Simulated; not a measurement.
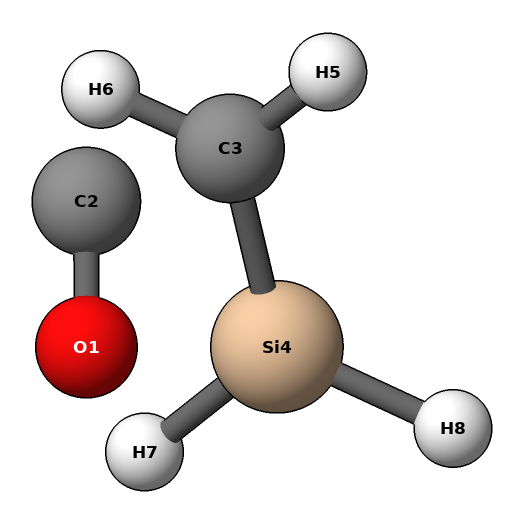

The questions are on Mulliken charges. The geometry was computed by an optimisation with PBE0-D4/def2-TZVP. No frequency run is at hand to confirm it as a minimum. Properties computed with RKS PBE0-D4/def2-TZVP.

Give the Mulliken charges atom by atom.

```json
{"atom": "O1", "value (e)": "0.00"}
{"atom": "C2", "value (e)": "0.00"}
{"atom": "C3", "value (e)": "−0.47"}
{"atom": "Si4", "value (e)": "0.16"}
{"atom": "H5", "value (e)": "0.15"}
{"atom": "H6", "value (e)": "0.15"}
{"atom": "H7", "value (e)": "0.01"}
{"atom": "H8", "value (e)": "0.01"}
```

Mulliken values depend strongly on the basis set and can even reverse the polarity of a bond.

The PBE0-D4/def2-TZVP run behind this (8 atoms in its input) needed 21 s of wall time on 2 threads of Arm Neoverse V2. The host was shared with other jobs. The program was a development build.
